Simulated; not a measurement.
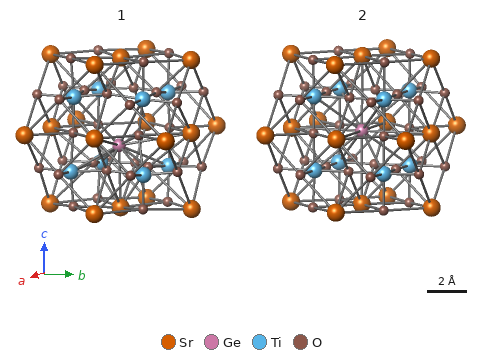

Two geometries of a defect cell of composition Sr$_{26}$GeTi$_{27}$O$_{81}$ (cell charge +1), drawn at one scale. One is the start of a relaxation, the other its converged end. A ball-and-stick model of the atoms within 5.8 Å of the atom that moves most (axes of the cell of the calculation (origin shifted)), seen slightly off an axis.

Level of theory: DFT, PBEsol, PAW, plane waves. Settings: plane-wave cutoff 420 eV; k-point mesh 1 × 1 × 1; mesh shifted by (0.25, 0.25, 0.25); collinear spin; atoms relaxed in a fixed cell; force threshold 0.03 eV/Å; at most 80 steps.

Q: Which one is relaxed?

A: Structure 1 is the relaxed one. The atoms of the start lie slightly off their symmetric places, so part of the fall in energy undoes that. The Ge atom moves most: 0.88 Å roughly along [2 0 −3]. Largest moves by element: Ge 0.88 Å, O 0.52 Å, Ti 0.18 Å, Sr 0.17 Å. The lattice vectors keep their values. Near-neighbour distances that change, for instance: Ge–O 2.725 → 1.906 Å, Ge–O 2.713 → 1.898 Å, Ge–O 2.804 → 2.005 Å, Ge–Ti 3.363 → 4.083 Å. Bond angles that change, for instance: Ti–O–Ti 178.2° → 152.6°, Ti–O–Ti 177.1° → 152.2°, Ti–O–Ti 179.5° → 154.9°. Over 20 accepted moves (25 points after the start) the energy falls by 2.389 eV per cell of the calculation. The largest force component goes from 1.2 to 0.026 eV/Å. The line search rejected the trial steps at points 9, 11, 20, 22 of the run. 1 step only repeated the SCF at the same geometry.

Limits of the set-up: the cell is charged, on a uniform background, and energies carry no finite-size correction.

The run behind this (135 atoms in its input, 3 SCF iterations) took 54 s of wall time on one NVIDIA GB200 GPU, with 8 threads of Arm Neoverse V2. Command: `dft run in.yaml --threads 8 --pin off --max-ram 118750MiB --runs-dir r --events-out ev --progress --plain --backend cuda --devices 0, --max-vram 170GiB`. The host was shared with other jobs. The program was a development build.
